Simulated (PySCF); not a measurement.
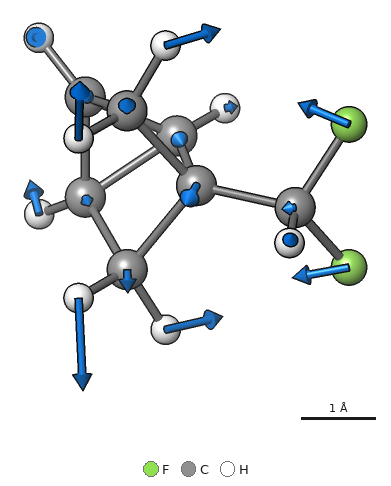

This is a relaxation of C$_{7}$H$_{8}$F$_{2}$. The starting structure is drawn; blue arrows show the displacements, 20 times their true length. The two geometries are superimposed by the best rigid fit.

The picture is a ball-and-stick view, seen at a tilt.

The start comes from GFN2-xTB.

The calculation used PBE0-D3(BJ)/def2-SVP geometry optimisation, gas phase in PySCF. 

> Which element moves most?

Hydrogen: up to 0.064 Å, against 0.043 Å for fluorine.

> What happened in the run?

After 9 geometry steps the energy has fallen by 5.05 kJ/mol. The largest force component goes from 0.75 to 0.021 eV/Å. The largest move after the best rigid fit is that of an H atom, 0.064 Å. By element the largest moves are H 0.064 Å, F 0.043 Å, C 0.031 Å. Near-neighbour distances that change, for instance: C–H 1.071 → 1.089 Å, C–C 1.504 → 1.491 Å, C–C 1.559 → 1.571 Å, C–H 1.088 → 1.099 Å.

Time and hardware: the PBE0-D3(BJ)/def2-SVP geometry optimisation behind this (17 atoms in its input) needed 4.9 min of wall time on one thread (processor not recorded).
